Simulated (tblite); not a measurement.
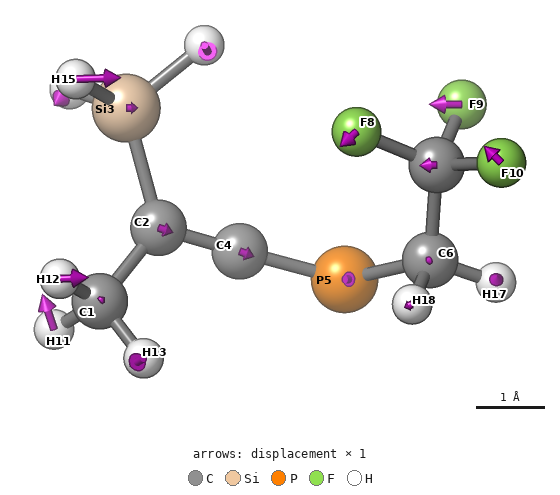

A relaxation of C₅H₈F₃PSi. The starting structure is drawn; purple arrows show the displacements, at their true length. The two geometries are superimposed by the best rigid fit.

The picture is a ball-and-stick view, seen face on.

Method: GFN2-xTB geometry optimisation, gas phase (tblite). 

What did the optimiser do to the structure, and how much energy did it gain?

Answer. The atom that moves furthest after the best rigid fit is an H atom (0.70 Å). By element the largest moves are H 0.70 Å, F 0.50 Å, C 0.27 Å, P 0.27 Å, Si 0.18 Å. Near-neighbour distances that change, for instance: C–Si 1.829 → 1.911 Å, C–P 1.847 → 1.910 Å, C–F 1.394 → 1.343 Å, C–H 1.115 → 1.088 Å. Bond angles that change, for instance: C–P–C 113.6° → 98.5°, C–C–Si 125.4° → 116.3°, H–Si–H 104.1° → 112.6°. Among other motions, groups turn about C–C by about 25°, C–Si by about 25°. After 143 geometry steps the energy has fallen by 64.3 kJ/mol.

Run time: the GFN2-xTB geometry optimisation behind this (18 atoms in its input) needed 1.3 s of wall time on one thread of Arm Neoverse V1, with a peak memory of 0.18 GiB. The host was shared, so the time is rough.
